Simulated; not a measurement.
## Single-point calculation of Si2H3SF

Si2H3SF, SMILES F[SiH]1[SiH2]S1, set up with RKS revPBE0-d3bjatm/x2c-TZVPPall.

The geometry comes from this level: PBE0-D4/def2-TZVP.

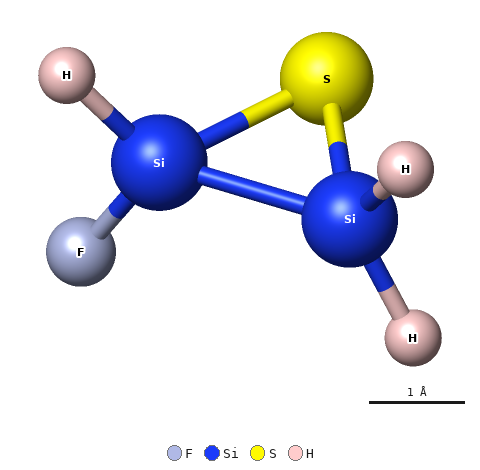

The structure (ball-and-stick view, seen at a tilt). Bond lengths as drawn: F–Si 1.60 Å, H–Si 1.48 Å, Si–Si 2.24 Å and S–Si 2.12 to 2.17 Å.

The input
```yaml
crystal:
  periodic: [true, true, true]
  atoms:
    - {symbol: F, position_ang: [-2.321868, 0.289562, 0.255807]}
    - {symbol: Si, position_ang: [-0.916891, 0.319915, -0.498824]}
    - {symbol: Si, position_ang: [1.000836, -0.112529, 0.567285]}
    - {symbol: S, position_ang: [0.051808, -1.545576, -0.764186]}
    - {symbol: H, position_ang: [-1.104910, 1.141498, -1.710147]}
    - {symbol: H, position_ang: [1.023429, -0.526350, 1.989458]}
    - {symbol: H, position_ang: [2.328796, 0.365479, 0.114808]}
basis:
  gaussian: {orbitals: x2c-TZVPPall}
hamiltonian: {xc: {name: revPBE0}, dispersion: d3bjatm, pseudopotentials: {relativity: scalar}}
accuracy: high
```

Hardware: 2 threads of Arm Neoverse V2, 23 GiB of memory available, shared host.

Launch command:
```bash
dft run in.yaml --threads 2 --pin off --events-out ev --progress --plain --max-ram 4352MiB
```

Output
```
Error: YAML parse error: error: line 2 column 3: crystal: missing field `lattice` (a structure is typed as `lattice` and `atoms`, a molecule's as `atoms` in Å alone, or read from a run's directory, `checkpoint`)
 --> <input>:2:3
  |
1 | crystal:
2 |   periodic: [true, true, true]
  |   ^ crystal: missing field `lattice` (a structure is typed as `lattice` and `atoms`, a molecule's as `atoms` in Å alone, or read from a run's directory, `checkpoint`)
3 |   atoms:
4 |     - {symbol: F, position_ang: [-2.321868, 0.289562, 0.255807]}
  |
```

Outcome

```json
{"quantity": "outcome", "value": "refused by the program"}
```

The input was spoiled on purpose: periodic. The program refused the input: “YAML parse error: error: line 2 column 3: crystal: missing field `lattice` (a structure is typed as `lattice` and `atoms`, a molecule's as `atoms` in Å alone, or read from a run's directory, `checkpoint`) --> <input>:2:3 | 1 | crystal: 2 | periodic: [true, true, true] | ^ crystal: missing field `lattice` (a structure …”

Run time: the run behind this (7 atoms in its input) lasted 0.05 s of wall time on 2 threads of Arm Neoverse V2. The machine was shared, and the program was a development build.
